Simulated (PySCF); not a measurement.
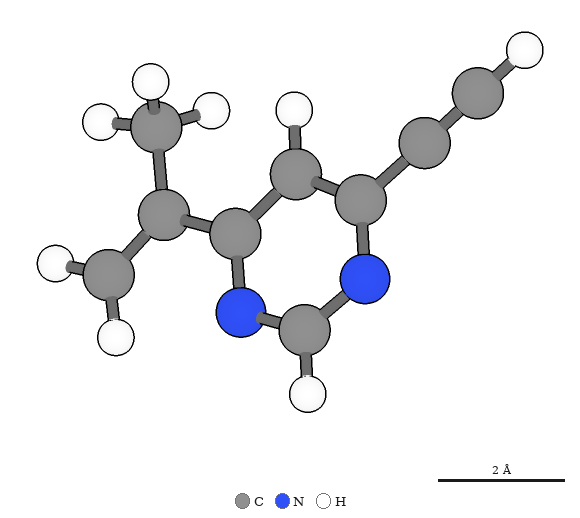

C$_{9}$H$_{8}$N$_{2}$, before the relaxation. Style: ball-and-stick. Shown at a tilt.

The start comes from GFN2-xTB.

Method: PBE0-D3(BJ)/def2-SVP geometry optimisation, gas phase (PySCF 2.14.0, density-fitted response routines).

```xyz
19

C     3.7209    2.0807    0.5393
C     2.9263    1.2436    0.2100
C     1.9613    0.2742   -0.1678
C     0.6063    0.4979    0.0813
C    -0.2879   -0.4950   -0.3207
C    -1.7392   -0.3887   -0.1214
C    -2.5353   -1.3725   -0.5358
C    -2.2692    0.8423    0.5500
N     0.1674   -1.6047   -0.9159
C     1.4648   -1.7127   -1.0990
N     2.3933   -0.8398   -0.7611
H     4.4244    2.8054    0.8240
H     0.2892    1.4071    0.5640
H    -2.1251   -2.2439   -1.0145
H    -3.6033   -1.3308   -0.4065
H    -3.3514    0.7871    0.6329
H    -2.0126    1.7343   -0.0210
H    -1.8505    0.9444    1.5509
H     1.8108   -2.6195   -1.5810
```

Q: Predict the outcome.

A: The atom that moves furthest after the best rigid fit is H12 (0.055 Å). By element the largest moves are H 0.055 Å, C 0.029 Å, N 0.027 Å. Near-neighbour distances that change, for instance: C1–H12 1.049 → 1.075 Å, C2–C3 1.419 → 1.435 Å, C5–C6 1.469 → 1.482 Å, C10–H19 1.084 → 1.097 Å. After 4 geometry steps the energy has fallen by 0.070 eV. The run took about 2.7 core-minutes on a shared host.

Step by step:

| step | E − E(0), eV |
| --- | --- |
| 0 | 0.0000 |
| 1 | -0.0689 |
| 2 | -0.0694 |
| 3 | -0.0695 |
| 4 | -0.0695 |

The structure at the end:

```xyz
19

C     3.7274    2.1043    0.5550
C     2.9323    1.2550    0.2165
C     1.9671    0.2667   -0.1734
C     0.6040    0.4802    0.0694
C    -0.2895   -0.5184   -0.3332
C    -1.7514   -0.3923   -0.1219
C    -2.5602   -1.3796   -0.5340
C    -2.2666    0.8450    0.5502
N     0.1727   -1.6277   -0.9283
C     1.4791   -1.7287   -1.1097
N     2.4119   -0.8456   -0.7667
H     4.4424    2.8506    0.8497
H     0.2738    1.3972    0.5552
H    -2.1402   -2.2628   -1.0191
H    -3.6418   -1.3179   -0.3927
H    -3.3595    0.8095    0.6487
H    -2.0075    1.7527   -0.0191
H    -1.8395    0.9648    1.5593
H     1.8358   -2.6438   -1.5981
```

The end point in the same view:

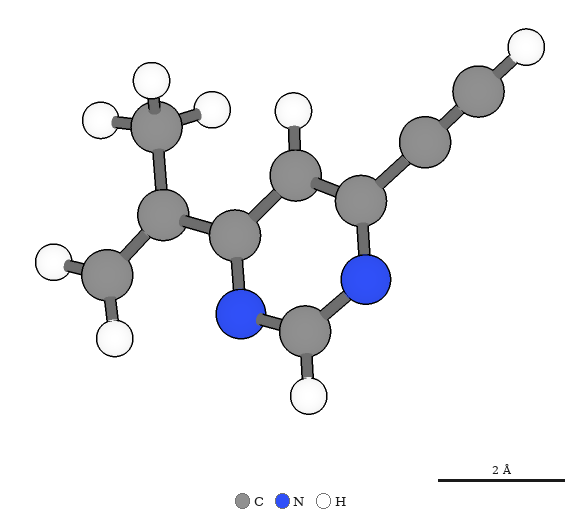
